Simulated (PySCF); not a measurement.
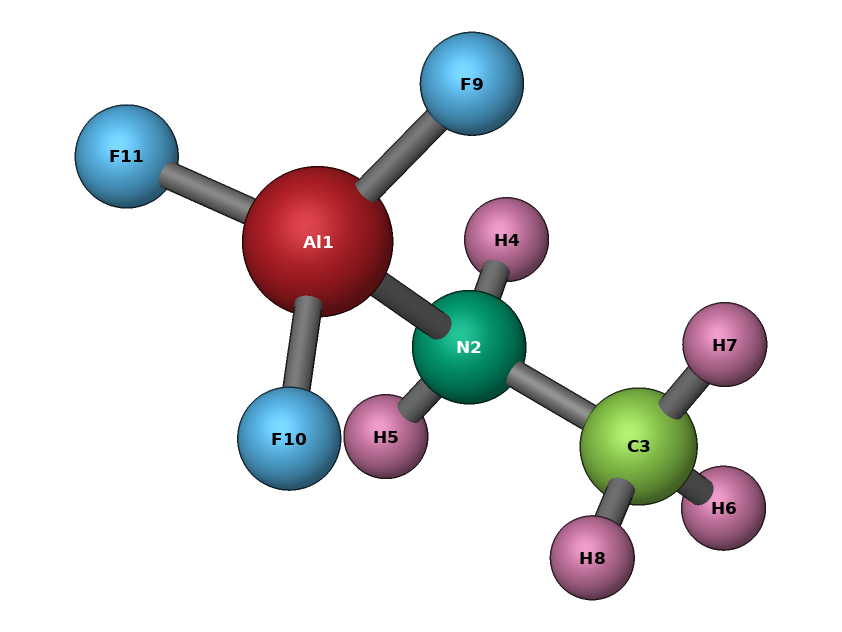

The questions are on isotropic NMR shieldings of the H atoms. The computed structure is the end point of a PBE0-D3(BJ)/def2-SVP optimisation. No frequency run is at hand to confirm it as a minimum. Method: GIAO B3LYP/pcSseg-1 (pcSseg-2 on Al) NMR shielding, non-relativistic, gas phase (PySCF 2.14.0).

**Which H atom is the most shielded (lowest chemical shift)?**

H4, H5 (29.62 to 29.64 ppm).

**Which H atom is the least shielded (highest chemical shift)?**

H8 (28.35 ppm).

**How wide is the range of H shifts?**

1.29 ppm.

List the isotropic NMR shieldings of the H atoms.

```csv
atom,σ (ppm)
H4,29.62
H5,29.64
H6,28.90
H7,28.51
H8,28.35
```

The B3LYP/pcSseg-1 Al:pcSseg-2 NMR shielding run behind this (11 atoms in its input) took 8.4 s on one thread of Intel Xeon 6975P-C, with a peak memory of 0.77 GiB. The host was shared with other jobs.
